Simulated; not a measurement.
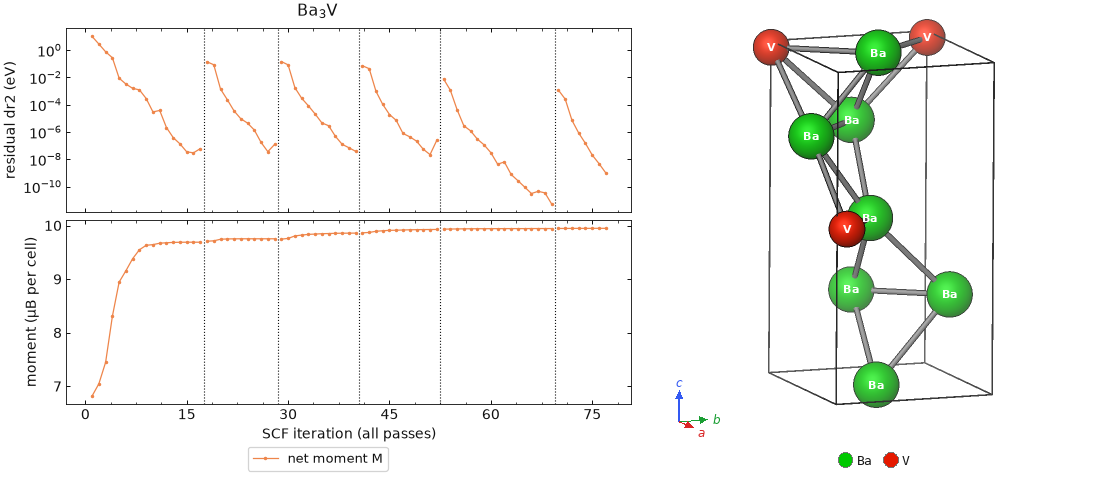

Beside the plot: the structure.

The plot shows the SCF iterations of a calculation: density residual dr2, magnetic moments. Each stretch between dotted lines is the SCF of one geometry step of a relaxation. dr2 is the charge part; the magnetisation has a residual of its own.

The run: Ba3V (P1, 8 atoms in the cell), by DFT PBE, scalar-relativistic, plane waves, PAW; cutoff 420 eV, 4×4×2 k-mesh, Gaussian smearing of 0.1 eV, collinear spins.

Did the calculation converge?

Answer. It did not finish: the time limit cut it off after 77 iterations in all. There are 6 passes, of 17, 11, 12, 12, 17 and 8 iterations. In pass 6, the residual is still falling at the last step (down to 10⁻⁹).

What happens to the magnetisation?

Answer. The net moment goes from 6.8 to 9.9 μB per cell, though in an unconverged run this needn't be final.

Time and hardware: the PBE cell relaxation behind this (8 atoms in its input) was stopped at its time limit after 22 min of wall time on one thread of Arm Neoverse N1, with a peak memory of 0.99 GiB. The host was shared, and the program was a development build.
